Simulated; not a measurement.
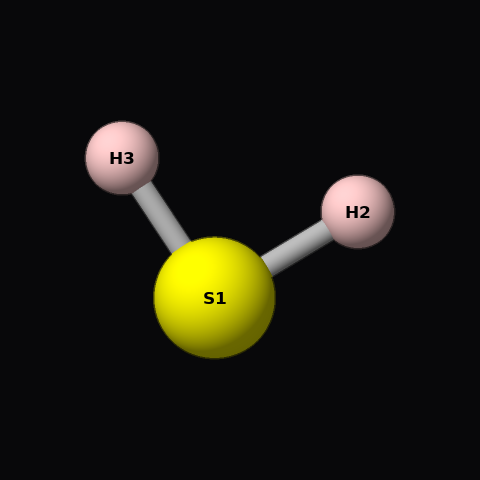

The questions are on Mulliken charges. Computed geometry: PBE0-D4/def2-TZVP optimisation. No frequency run is at hand to confirm it as a minimum. Method: RKS PBE0-D4/def2-TZVP.

Give the Mulliken charges atom by atom.

```csv
atom,value (e)
S1,−0.35
H2,0.17
H3,0.17
```

Mulliken values depend strongly on the basis set and can even reverse the polarity of a bond.

Cost: the PBE0-D4/def2-TZVP relaxation behind this (3 atoms in its input) took 0.8 s on 4 threads of Intel Xeon at 2.6 GHz. The host was shared with other jobs. The program was a development build.
